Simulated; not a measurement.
## Run report: C2H8SSi, single-point calculation

- system: C2H8SSi, SMILES [SiH3]CCS
- method: RKS SPW92/cc-pVDZ

The geometry comes from this level: PBE0-D4/def2-TZVP.

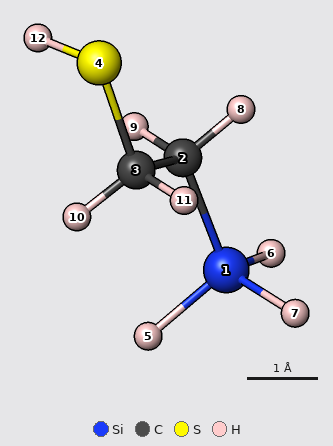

The structure (ball-and-stick view, seen at a tilt; atoms are numbered from 1 in the order of the input). Bond lengths as drawn: C–C 1.52 Å, C–H 1.09 to 1.10 Å, C–S 1.82 Å, C–Si 1.88 Å, H–S 1.34 Å and H–Si 1.49 Å.

### What the run reported

- outcome: refused by the program
- hardware: 4 threads of Arm Neoverse V2, 23 GiB of memory available, shared host

A setting was made wrong on purpose: periodic. The program refused the input: “YAML parse error: error: line 2 column 3: crystal: missing field `lattice` (a structure is typed as `lattice` and `atoms`, a molecule's as `atoms` in Å alone, or read from a run's directory, `checkpoint`) --> <input>:2:3 | 1 | crystal: 2 | periodic: [true, true, true] | ^ crystal: missing field `lattice` (a structure …”

### Input file
```yaml
crystal:
  periodic: [true, true, true]
  atoms:
    - {symbol: Si, position_ang: [0.121521, 1.774475, 0.098807]}
    - {symbol: C, position_ang: [-0.493300, 0.005798, 0.290787]}
    - {symbol: C, position_ang: [0.525859, -1.028745, -0.152734]}
    - {symbol: S, position_ang: [0.018090, -2.752763, 0.106110]}
    - {symbol: H, position_ang: [0.450492, 2.056544, -1.325238]}
    - {symbol: H, position_ang: [-0.919043, 2.736573, 0.548880]}
    - {symbol: H, position_ang: [1.351830, 1.980021, 0.910813]}
    - {symbol: H, position_ang: [-0.766399, -0.162497, 1.337049]}
    - {symbol: H, position_ang: [-1.416626, -0.102108, -0.288460]}
    - {symbol: H, position_ang: [0.798599, -0.895612, -1.201806]}
    - {symbol: H, position_ang: [1.449321, -0.938998, 0.425683]}
    - {symbol: H, position_ang: [-1.043444, -2.727888, -0.715788]}
basis:
  gaussian: {orbitals: cc-pVDZ}
hamiltonian: {xc: {name: SPW92}}
```

Launched with:
```bash
dft run in.yaml --threads 4 --pin off --events-out ev --progress --plain --max-ram 10444MiB
```

### What the program printed
```
Error: YAML parse error: error: line 2 column 3: crystal: missing field `lattice` (a structure is typed as `lattice` and `atoms`, a molecule's as `atoms` in Å alone, or read from a run's directory, `checkpoint`)
 --> <input>:2:3
  |
1 | crystal:
2 |   periodic: [true, true, true]
  |   ^ crystal: missing field `lattice` (a structure is typed as `lattice` and `atoms`, a molecule's as `atoms` in Å alone, or read from a run's directory, `checkpoint`)
3 |   atoms:
4 |     - {symbol: Si, position_ang: [0.121521, 1.774475, 0.098807]}
  |
```

Cost: the run behind this (12 atoms in its input) lasted 0.05 s of wall time on 4 threads of Arm Neoverse V2. The machine was shared with other jobs. The program was a development build.
